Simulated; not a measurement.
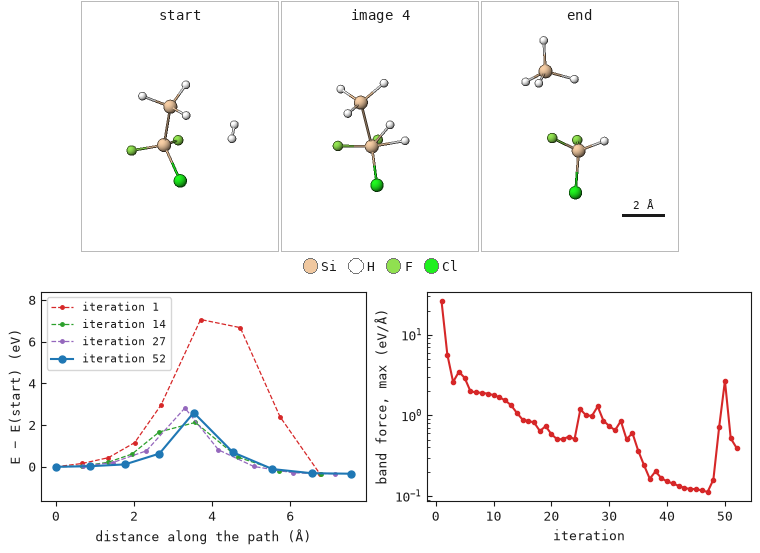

A nudged-elastic-band calculation for Si₂H₅ClF₂, made up at the start of Si₂H₃ClF₂ and H2. Images are numbered from 0 (start) to 8 (end). The plot follows the band through its iterations. The picture is a ball-and-stick view, seen at a tilt.

Method: RKS PBE0/def2-SVP. Settings: 7 movable images; climbing image; force threshold 0.05 eV/Å; iteration limit 52; optimiser FIRE; starting path through a guess of the saddle point.

Judge this run.

The result isn't final. The band hadn't converged when the run stopped after 52 iterations. The largest component of the band force went from 26 to 0.4 eV/Å. The barrier read from it is provisional, though the highest image hardly moved in the last two iterations. The first iteration put the highest image at 7.07 eV. The energy climbs by 2.60 eV to image 4 and then falls by 2.93 eV, so the end point sits at −0.33 eV.

Limits of the set-up: the start holds two separate molecules, 3.0 Å apart at their closest, whose relative position is a soft coordinate and is computed without a dispersion correction.

Run time: the PBE0/def2-SVP path search behind this (10 atoms in its input) lasted 19 min of wall time on 2 threads of Intel Xeon Platinum 8259CL (Skylake/Cascade Lake), with a peak memory of 0.28 GiB. The host was shared with other jobs. The program was a development build.
